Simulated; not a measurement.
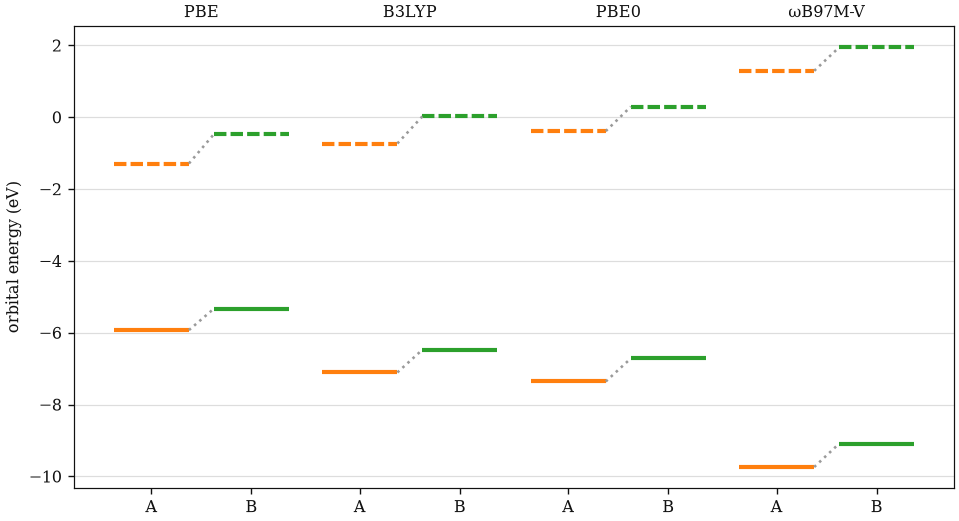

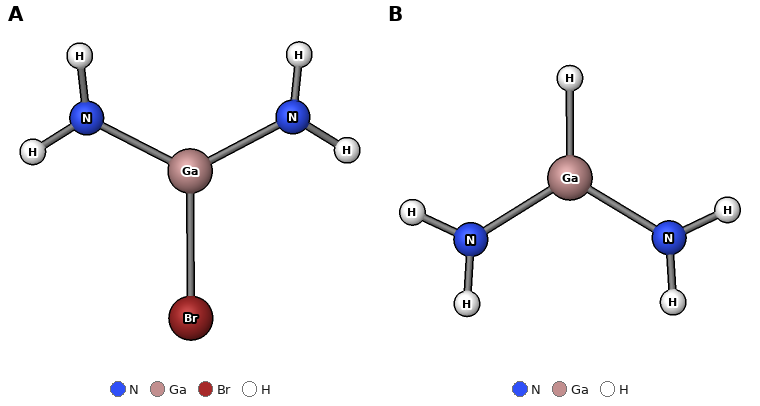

One change: A, GaN₂H₄Br (SMILES [NH2][Ga]([NH2])[Br]), becomes B, GaN₂H₅ (SMILES [NH2][GaH][NH2]). Br on Ga is replaced by H. HOMO (solid) and LUMO (dashed) computed in def2-TZVPP at PBE0-D4/def2-TZVP geometries, both minima by their frequencies, gas phase. Empty levels above zero depend strongly on the basis.

What does the change do to HOMO and LUMO?

PBE: the HOMO rises by 0.60 eV, the LUMO rises by 0.82 eV, and the separation goes from 4.64 to 4.86 eV. B3LYP: the HOMO rises by 0.63 eV, the LUMO rises by 0.76 eV, and the separation goes from 6.37 to 6.50 eV. PBE0: the HOMO rises by 0.64 eV, the LUMO rises by 0.68 eV, and the separation goes from 6.97 to 7.01 eV. ωB97M-V: the HOMO rises by 0.65 eV, the LUMO rises by 0.66 eV, and the separation goes from 11.03 to 11.03 eV.

Do the functionals agree on the effect?

They agree on the direction for both levels; the HOMO shift lies between 0.60 and 0.65 eV and the LUMO shift between 0.66 and 0.82 eV, while the separations themselves differ by up to 6.4 eV between functionals.
